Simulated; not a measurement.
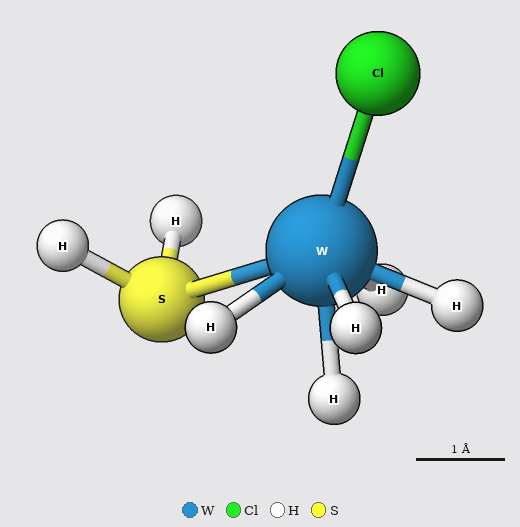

The input geometry (ball-and-stick view, seen at a tilt). Sticks mark near contacts. Bond lengths as drawn: Cl–W 2.32 Å, H–S 1.36 Å, H–W 1.67 to 1.70 Å and S–W 2.55 Å.

**Nudged elastic band, with input and output: WH$_{7}$SCl (part 1 of 2)**

System: WH$_{7}$SCl.
Method: RKS B3LYP-D4/def2-SVP.

The run did not end well. It belongs to a series of runs on one base structure; here: band between the two ends.

## Input
```yaml
crystal:
  periodic: [false, false, false]
  atoms:
    - { symbol: W, position_ang: [0.096985, -0.029384, 0.677445] }
    - { symbol: Cl, position_ang: [-0.943737, -1.214929, 2.377277] }
    - { symbol: H, position_ang: [1.524653, -0.665687, 0.010874] }
    - { symbol: H, position_ang: [-0.503466, 1.510642, 0.28268] }
    - { symbol: H, position_ang: [-1.275577, 0.022369, -0.264175] }
    - { symbol: H, position_ang: [-0.072865, -1.265633, -0.424992] }
    - { symbol: H, position_ang: [0.311232, 0.377496, -0.962005] }
    - { symbol: S, position_ang: [1.967512, 1.706613, 0.739772] }
    - { symbol: H, position_ang: [2.942665, 1.162312, 1.513703] }
    - { symbol: H, position_ang: [1.604097, 2.600601, 1.696422] }
basis:
  gaussian: { orbitals: def2-SVP }
hamiltonian:
  xc: b3lyp
  dispersion: d4
neb:
  order_check: false
  images: 7
  f_tol: 0.05
  max_iterations: 60
  final_atoms:
    - { symbol: W, position_ang: [0.38086812, 0.29147695, -0.36416124] }
    - { symbol: Cl, position_ang: [-0.32501658, -0.01520961, 2.95586875] }
    - { symbol: H, position_ang: [1.43947703, -0.66202985, 0.51034036] }
    - { symbol: H, position_ang: [-0.53519977, 1.51144716, 0.32993054] }
    - { symbol: H, position_ang: [-1.26005416, -0.00530991, -0.0933173] }
    - { symbol: H, position_ang: [-0.11557777, -1.29876861, -0.04052498] }
    - { symbol: H, position_ang: [0.75205997, 0.48669228, -2.03747884] }
    - { symbol: S, position_ang: [1.79149867, 1.83391433, 0.76788718] }
    - { symbol: H, position_ang: [2.96068629, 1.15026362, 0.88128949] }
    - { symbol: H, position_ang: [0.5627572, 0.91192363, 2.73716704] }
  initial_path:
    images:
      - { positions_ang: [[0.096985, -0.029384, 0.677445], [-0.943737, -1.214929, 2.377277], [1.524653, -0.665687, 0.010874], [-0.503466, 1.510642, 0.28268], [-1.275577, 0.022369, -0.264175], [-0.072865, -1.265633, -0.424992], [0.311232, 0.377496, -0.962005], [1.967512, 1.706613, 0.739772], [2.942665, 1.162312, 1.513703], [1.604097, 2.600601, 1.696422]] }
      - { positions_ang: [[0.07602497, -0.01289363, 0.49863706], [-0.72650361, -0.93598977, 2.45731646], [1.57652, -0.49623915, 0.01222315], [-0.36887523, 1.57155423, 0.22405077], [-1.38314056, 0.03203939, -0.22109228], [-0.05680059, -1.36950874, -0.34967816], [0.25051233, 0.31357013, -1.16020055], [1.92453393, 1.73702848, 0.79674074], [2.90104025, 1.15930673, 1.56070512], [1.45818751, 2.20553232, 1.82829868]] }
      - { positions_ang: [[0.05506494, 0.00359674, 0.31982912], [-0.50927023, -0.65705054, 2.53735591], [1.62838699, -0.32679131, 0.0135723], [-0.23428446, 1.63246646, 0.16542155], [-1.49070412, 0.04170979, -0.17800956], [-0.04073617, -1.47338448, -0.27436431], [0.18979266, 0.24964426, -1.35839609], [1.88155586, 1.76744396, 0.85370948], [2.85941551, 1.15630146, 1.60770724], [1.31227803, 1.81046365, 1.96017537]] }
      - { positions_ang: [[0.03410491, 0.02008711, 0.14102118], [-0.29203684, -0.3781113, 2.61739537], [1.68025399, -0.15734346, 0.01492145], [-0.09969368, 1.69337869, 0.10679232], [-1.59826768, 0.05138018, -0.13492684], [-0.02467176, -1.57726022, -0.19905047], [0.12907298, 0.1857184, -1.55659164], [1.83857778, 1.79785944, 0.91067822], [2.81779076, 1.15329619, 1.65470937], [1.16636854, 1.41539497, 2.09205205]] }
      - { positions_ang: [[0.01314487, 0.03657748, -0.03778677], [-0.07480345, -0.09917207, 2.69743483], [1.73212098, 0.01210439, 0.01627059], [0.03489709, 1.75429092, 0.04816309], [-1.70583124, 0.06105057, -0.09184412], [-0.00860734, -1.68113596, -0.12373662], [0.06835331, 0.12179253, -1.75478718], [1.79559971, 1.82827492, 0.96764696], [2.77616601, 1.15029092, 1.70171149], [1.02045905, 1.0203263, 2.22392873]] }
      - { positions_ang: [[0.10507568, 0.10030235, -0.11938038], [-0.13735673, -0.07818146, 2.76204331], [1.65896, -0.15642917, 0.13978804], [-0.10762713, 1.69357998, 0.11860495], [-1.59438697, 0.04446045, -0.09221242], [-0.03534995, -1.58554412, -0.10293371], [0.23927997, 0.21301747, -1.82546009], [1.79457445, 1.82968477, 0.91770702], [2.82229608, 1.1502841, 1.49660599], [0.90603359, 0.99322563, 2.35223831]] }
      - { positions_ang: [[0.1970065, 0.16402722, -0.200974], [-0.19991001, -0.05719084, 2.82665179], [1.58579901, -0.32496273, 0.26330548], [-0.25015134, 1.63286904, 0.18904682], [-1.4829427, 0.02787033, -0.09258071], [-0.06209255, -1.48995229, -0.0821308], [0.41020664, 0.30424241, -1.89613301], [1.79354919, 1.83109463, 0.86776707], [2.86842615, 1.15027727, 1.29150049], [0.79160812, 0.96612496, 2.48054789]] }
      - { positions_ang: [[0.28893731, 0.22775209, -0.28256762], [-0.26246329, -0.03620022, 2.89126027], [1.51263802, -0.49349629, 0.38682292], [-0.39267555, 1.5721581, 0.25948868], [-1.37149843, 0.01128021, -0.09294901], [-0.08883516, -1.39436045, -0.06132789], [0.5811333, 0.39546734, -1.96680592], [1.79252393, 1.83250448, 0.81782713], [2.91455622, 1.15027045, 1.08639499], [0.67718266, 0.93902429, 2.60885746]] }
      - { positions_ang: [[0.38086812, 0.29147695, -0.36416124], [-0.32501658, -0.01520961, 2.95586875], [1.43947703, -0.66202985, 0.51034036], [-0.53519977, 1.51144716, 0.32993054], [-1.26005416, -0.00530991, -0.0933173], [-0.11557777, -1.29876861, -0.04052498], [0.75205997, 0.48669228, -2.03747884], [1.79149867, 1.83391433, 0.76788718], [2.96068629, 1.15026362, 0.88128949], [0.5627572, 0.91192363, 2.73716704]] }
```

Hardware: 2 threads of Intel Xeon (Sapphire Rapids), 32 GiB of memory available, shared host.

Command:
```bash
dft run input.yaml --threads 2 --pin off --max-ram 3072MiB --backend cpu --events-out ev --progress --plain --runs-dir out
```

## What the program printed
```
Engine: dft, x86_64-unknown-linux-gnu
Functional definition: B3LYP
  parameter a0 = 0.2
  parameter ax = 0.72
  parameter ac = 0.81
  exchange = (1 - a0 - ax)*slater_x + ax*b88_x + a0*exact_x
  correlation = (1 - ac)*vwn_rpa_c + ac*lyp_c
1084 factors; integrals over basis functions are off by at most 3.8e-4 eV
mean field evaluation 1: about -25288.9491 eV, gradient 2.9e1 eV
mean field evaluation 2: about -25288.1695 eV, gradient 3.6e1 eV
mean field evaluation 4: about -25291.5109 eV, gradient 3.7e0 eV
mean field evaluation 8: about -25291.5882 eV, gradient 2.2e-1 eV
mean field evaluation 16: about -25291.5883 eV, gradient 2.8e-5 eV
mean field -25291.58832500 eV, -929.4487276894 hartree, gradient 2.8e-5 eV, S^2 0.000000; 0 other end points of the search recorded, 0 dependent functions left out
the calculation of the forces begins
reference -25291.58863266 eV, -929.4487389958 hartree; 27, 27 occupied and 76, 76 virtual orbitals, 1084 factors
1086 factors; integrals over basis functions are off by at most 1.2e-3 eV
mean field evaluation 32: about -25290.3536 eV, gradient 5.4e-4 eV
mean field -25290.35361336 eV, -929.4033528735 hartree, gradient 3.6e-5 eV, S^2 0.000000; 0 other end points of the search recorded, 0 dependent functions left out
[... from here on the field's lines of each further geometry are left out, up to the last ...]
NEB iter   1: max|band force component| = 8.922e0 eV/Å  barrier→ = 6.4999 eV  barrier← = 5.3119 eV  Δτ_max = 0.2000 Å  (322 SCF iters)
NEB iter   2: max|band force component| = 3.375e0 eV/Å  barrier→ = 4.5741 eV  barrier← = 3.3861 eV  Δτ_max = 0.1969 Å  (277 SCF iters)
NEB iter   3: max|band force component| = 1.319e0 eV/Å  barrier→ = 3.3379 eV  barrier← = 2.1499 eV  Δτ_max = 0.2000 Å  (267 SCF iters)
NEB iter   4: max|band force component| = 1.896e0 eV/Å  barrier→ = 3.3436 eV  barrier← = 2.1556 eV  Δτ_max = 0.1004 Å  (264 SCF iters)
NEB iter   5: max|band force component| = 1.572e0 eV/Å  barrier→ = 3.0066 eV  barrier← = 1.8186 eV  Δτ_max = 0.1001 Å  (250 SCF iters)
NEB iter   6: max|band force component| = 8.020e-1 eV/Å  barrier→ = 2.7924 eV  barrier← = 1.6044 eV  Δτ_max = 0.1984 Å  (243 SCF iters)
NEB iter   7: max|band force component| = 8.908e-1 eV/Å  barrier→ = 2.3694 eV  barrier← = 1.1813 eV  Δτ_max = 0.0997 Å  (251 SCF iters)
NEB iter   8: max|band force component| = 6.371e-1 eV/Å  barrier→ = 2.3827 eV  barrier← = 1.1947 eV  Δτ_max = 0.0997 Å  (231 SCF iters)
NEB iter   9: max|band force component| = 1.126e0 eV/Å  barrier→ = 2.3587 eV  barrier← = 1.1706 eV  CI = image 6  Δτ_max = 0.1007 Å  (233 SCF iters)
NEB iter  10: max|band force component| = 1.601e0 eV/Å  barrier→ = 2.3911 eV  barrier← = 1.2031 eV  CI = image 6  Δτ_max = 0.2000 Å  (228 SCF iters)
NEB iter  11: max|band force component| = 1.422e0 eV/Å  barrier→ = 2.3936 eV  barrier← = 1.2056 eV  CI = image 5  Δτ_max = 0.1974 Å  (240 SCF iters)
NEB iter  12: max|band force component| = 1.671e0 eV/Å  barrier→ = 2.2693 eV  barrier← = 1.0813 eV  CI = image 6  Δτ_max = 0.2000 Å  (241 SCF iters)
NEB iter  13: max|band force component| = 1.440e0 eV/Å  barrier→ = 2.4508 eV  barrier← = 1.2628 eV  CI = image 5  Δτ_max = 0.1958 Å  (235 SCF iters)
NEB iter  14: max|band force component| = 1.710e0 eV/Å  barrier→ = 2.2477 eV  barrier← = 1.0597 eV  CI = image 6  Δτ_max = 0.2000 Å  (240 SCF iters)
NEB iter  15: max|band force component| = 1.395e0 eV/Å  barrier→ = 2.4768 eV  barrier← = 1.2887 eV  CI = image 5  Δτ_max = 0.1987 Å  (244 SCF iters)
NEB iter  16: max|band force component| = 1.917e0 eV/Å  barrier→ = 2.2181 eV  barrier← = 1.0301 eV  CI = image 6  Δτ_max = 0.2000 Å  (242 SCF iters)
NEB iter  17: max|band force component| = 1.484e0 eV/Å  barrier→ = 2.5102 eV  barrier← = 1.3221 eV  CI = image 5  Δτ_max = 0.1992 Å  (237 SCF iters)
NEB iter  18: max|band force component| = 1.928e0 eV/Å  barrier→ = 2.1741 eV  barrier← = 0.9861 eV  CI = image 6  Δτ_max = 0.2000 Å  (241 SCF iters)
NEB iter  19: max|band force component| = 1.526e0 eV/Å  barrier→ = 2.5215 eV  barrier← = 1.3335 eV  CI = image 5  Δτ_max = 0.2000 Å  (234 SCF iters)
NEB iter  20: max|band force component| = 1.748e0 eV/Å  barrier→ = 2.1627 eV  barrier← = 0.9747 eV  CI = image 5  Δτ_max = 0.2000 Å  (239 SCF iters)
NEB iter  21: max|band force component| = 1.682e0 eV/Å  barrier→ = 2.4432 eV  barrier← = 1.2552 eV  CI = image 6  Δτ_max = 0.2000 Å  (239 SCF iters)
NEB iter  22: max|band force component| = 2.323e0 eV/Å  barrier→ = 2.5876 eV  barrier← = 1.3996 eV  CI = image 6  Δτ_max = 0.1936 Å  (244 SCF iters)
NEB iter  23: max|band force component| = 1.574e0 eV/Å  barrier→ = 2.6022 eV  barrier← = 1.4142 eV  CI = image 6  Δτ_max = 0.2000 Å  (241 SCF iters)
NEB iter  24: max|band force component| = 8.963e-1 eV/Å  barrier→ = 2.6169 eV  barrier← = 1.4289 eV  CI = image 6  Δτ_max = 0.2000 Å  (249 SCF iters)
NEB iter  25: max|band force component| = 1.416e0 eV/Å  barrier→ = 2.6294 eV  barrier← = 1.4414 eV  CI = image 6  Δτ_max = 0.1014 Å  (250 SCF iters)
NEB iter  26: max|band force component| = 1.261e0 eV/Å  barrier→ = 2.5504 eV  barrier← = 1.3624 eV  CI = image 6  Δτ_max = 0.1010 Å  (232 SCF iters)
NEB iter  27: max|band force component| = 5.574e-1 eV/Å  barrier→ = 2.5270 eV  barrier← = 1.3390 eV  CI = image 6  Δτ_max = 0.2000 Å  (233 SCF iters)
NEB iter  28: max|band force component| = 6.451e-1 eV/Å  barrier→ = 2.4793 eV  barrier← = 1.2913 eV  CI = image 6  Δτ_max = 0.0997 Å  (241 SCF iters)
NEB iter  29: max|band force component| = 3.852e-1 eV/Å  barrier→ = 2.4492 eV  barrier← = 1.2612 eV  CI = image 6  Δτ_max = 0.0999 Å  (236 SCF iters)
NEB iter  30: max|band force component| = 4.024e-1 eV/Å  barrier→ = 2.3962 eV  barrier← = 1.2082 eV  CI = image 6  Δτ_max = 0.0503 Å  (232 SCF iters)
NEB iter  31: max|band force component| = 2.035e-1 eV/Å  barrier→ = 2.3659 eV  barrier← = 1.1779 eV  CI = image 6  Δτ_max = 0.1001 Å  (230 SCF iters)
NEB iter  32: max|band force component| = 2.369e-1 eV/Å  barrier→ = 2.3039 eV  barrier← = 1.1159 eV  CI = image 6  Δτ_max = 0.1008 Å  (226 SCF iters)
NEB iter  33: max|band force component| = 3.051e-1 eV/Å  barrier→ = 2.2546 eV  barrier← = 1.0666 eV  CI = image 6  Δτ_max = 0.0503 Å  (229 SCF iters)
NEB iter  34: max|band force component| = 3.456e-1 eV/Å  barrier→ = 2.2375 eV  barrier← = 1.0495 eV  CI = image 6  Δτ_max = 0.1010 Å  (231 SCF iters)
NEB iter  35: max|band force component| = 4.168e-1 eV/Å  barrier→ = 2.2162 eV  barrier← = 1.0282 eV  CI = image 6  Δτ_max = 0.0503 Å  (234 SCF iters)
NEB iter  36: max|band force component| = 4.040e-1 eV/Å  barrier→ = 2.2104 eV  barrier← = 1.0224 eV  CI = image 6  Δτ_max = 0.0503 Å  (227 SCF iters)
NEB iter  37: max|band force component| = 4.339e-1 eV/Å  barrier→ = 2.2067 eV  barrier← = 1.0187 eV  CI = image 6  Δτ_max = 0.0503 Å  (229 SCF iters)
NEB iter  38: max|band force component| = 5.540e-1 eV/Å  barrier→ = 2.2038 eV  barrier← = 1.0158 eV  CI = image 6  Δτ_max = 0.0251 Å  (228 SCF iters)
NEB iter  39: max|band force component| = 5.617e-1 eV/Å  barrier→ = 2.2026 eV  barrier← = 1.0146 eV  CI = image 6  Δτ_max = 0.0251 Å  (223 SCF iters)
NEB iter  40: max|band force component| = 5.177e-1 eV/Å  barrier→ = 2.2014 eV  barrier← = 1.0134 eV  CI = image 6  Δτ_max = 0.0252 Å  (229 SCF iters)
NEB iter  41: max|band force component| = 4.924e-1 eV/Å  barrier→ = 2.2002 eV  barrier← = 1.0121 eV  CI = image 6  Δτ_max = 0.0506 Å  (228 SCF iters)
NEB iter  42: max|band force component| = 5.193e-1 eV/Å  barrier→ = 2.1977 eV  barrier← = 1.0097 eV  CI = image 6  Δτ_max = 0.1015 Å  (231 SCF iters)
NEB iter  43: max|band force component| = 5.108e-1 eV/Å  barrier→ = 2.1928 eV  barrier← = 1.0048 eV  CI = image 6  Δτ_max = 0.1019 Å  (232 SCF iters)
NEB iter  44: max|band force component| = 9.387e-1 eV/Å  barrier→ = 2.1882 eV  barrier← = 1.0002 eV  CI = image 6  Δτ_max = 0.0505 Å  (229 SCF iters)
NEB iter  45: max|band force component| = 6.557e-1 eV/Å  barrier→ = 2.1869 eV  barrier← = 0.9989 eV  CI = image 6  Δτ_max = 0.0502 Å  (229 SCF iters)
NEB iter  46: max|band force component| = 5.125e-1 eV/Å  barrier→ = 2.1848 eV  barrier← = 0.9968 eV  CI = image 6  Δτ_max = 0.1028 Å  (230 SCF iters)
NEB iter  47: max|band force component| = 3.450e-1 eV/Å  barrier→ = 2.1816 eV  barrier← = 0.9936 eV  CI = image 6  Δτ_max = 0.1009 Å  (230 SCF iters)
NEB iter  48: max|band force component| = 3.716e-1 eV/Å  barrier→ = 2.1807 eV  barrier← = 0.9927 eV  CI = image 6  Δτ_max = 0.0505 Å  (226 SCF iters)
NEB iter  49: max|band force component| = 2.802e-1 eV/Å  barrier→ = 2.1791 eV  barrier← = 0.9911 eV  CI = image 6  Δτ_max = 0.0507 Å  (229 SCF iters)
NEB iter  50: max|band force component| = 2.588e-1 eV/Å  barrier→ = 2.1778 eV  barrier← = 0.9898 eV  CI = image 6  Δτ_max = 0.0504 Å  (225 SCF iters)
NEB iter  51: max|band force component| = 2.443e-1 eV/Å  barrier→ = 2.1765 eV  barrier← = 0.9885 eV  CI = image 6  Δτ_max = 0.0505 Å  (225 SCF iters)
NEB iter  52: max|band force component| = 2.385e-1 eV/Å  barrier→ = 2.1753 eV  barrier← = 0.9873 eV  CI = image 6  Δτ_max = 0.0506 Å  (226 SCF iters)
NEB iter  53: max|band force component| = 2.207e-1 eV/Å  barrier→ = 2.1741 eV  barrier← = 0.9861 eV  CI = image 6  Δτ_max = 0.0507 Å  (226 SCF iters)
NEB iter  54: max|band force component| = 2.194e-1 eV/Å  barrier→ = 2.1728 eV  barrier← = 0.9847 eV  CI = image 6  Δτ_max = 0.1024 Å  (226 SCF iters)
NEB iter  55: max|band force component| = 1.842e-1 eV/Å  barrier→ = 2.1702 eV  barrier← = 0.9822 eV  CI = image 6  Δτ_max = 0.1023 Å  (226 SCF iters)
NEB iter  56: max|band force component| = 2.196e-1 eV/Å  barrier→ = 2.1668 eV  barrier← = 0.9788 eV  CI = image 6  Δτ_max = 0.0507 Å  (224 SCF iters)
NEB iter  57: max|band force component| = 2.147e-1 eV/Å  barrier→ = 2.1646 eV  barrier← = 0.9766 eV  CI = image 6  Δτ_max = 0.0507 Å  (224 SCF iters)
NEB iter  58: max|band force component| = 1.545e-1 eV/Å  barrier→ = 2.1623 eV  barrier← = 0.9743 eV  CI = image 6  Δτ_max = 0.0507 Å  (225 SCF iters)
NEB iter  59: max|band force component| = 1.358e-1 eV/Å  barrier→ = 2.1598 eV  barrier← = 0.9718 eV  CI = image 6  Δτ_max = 0.0506 Å  (225 SCF iters)
the calculation of the forces begins
reference -25289.41217467 eV, -929.3687556400 hartree; 27, 27 occupied and 76, 76 virtual orbitals, 1085 factors
these checks for a lower state are left out or cut short: starts, cluster_reference, orbital_swaps, neighbouring_geometries, increment
1081 factors; integrals over basis functions are off by at most 6.9e-4 eV
mean field -25290.22067848 eV, -929.3984676068 hartree, gradient 1.4e-5 eV, S^2 0.000000; 0 other end points of the search recorded, 0 dependent functions left out
the calculation of the forces begins
reference -25290.22098798 eV, -929.3984789809 hartree; 27, 27 occupied and 76, 76 virtual orbitals, 1081 factors
NEB iter  60: max|band force component| = 7.716e-2 eV/Å  barrier→ = 2.1568 eV  barrier← = 0.9688 eV  CI = image 6  Δτ_max = 0.0507 Å  (228 SCF iters)
```

Cost: the B3LYP-D4/def2-SVP path search behind this (10 atoms in its input) lasted 17 min of wall time on 2 threads of Intel Xeon Platinum 8488C (Sapphire Rapids). The machine was shared, and the program was a development build.
